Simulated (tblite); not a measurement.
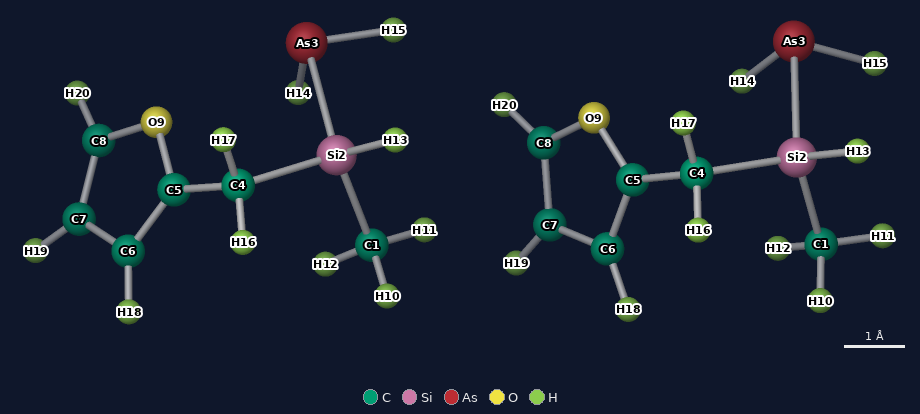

Two geometries of C$_{6}$H$_{11}$AsOSi, drawn at one scale. One is the start of a relaxation, the other its converged end. Style: ball-and-stick. Shown from a free direction.

Computed with tblite 0.8.0, GFN2-xTB geometry optimisation, gas phase. 

> Which of the two is the end point?

The left one is the relaxed one. H18 moves most after the best rigid fit: 0.75 Å. By element the largest moves are H 0.75 Å, As 0.47 Å, O 0.42 Å, C 0.37 Å, Si 0.10 Å. Some distances before and after: As3–H15 1.576 → 1.508 Å, As3–H14 1.556 → 1.499 Å, Si2–C4 1.874 → 1.928 Å, C5–O9 1.315 → 1.354 Å. Bond angles that change, for instance: O9–C8–H20 124.8° → 117.1°, C4–C5–C6 126.2° → 132.7°, C7–C8–H20 126.2° → 132.6°. Among other motions, torsion angles change about C4–C5 by about 25°, Si2–As3 by about 25°. The energy falls by 10.7 kcal/mol in 103 geometry steps. The run took 1.7 s on 1 thread of Arm Neoverse N1, with other jobs on the host.
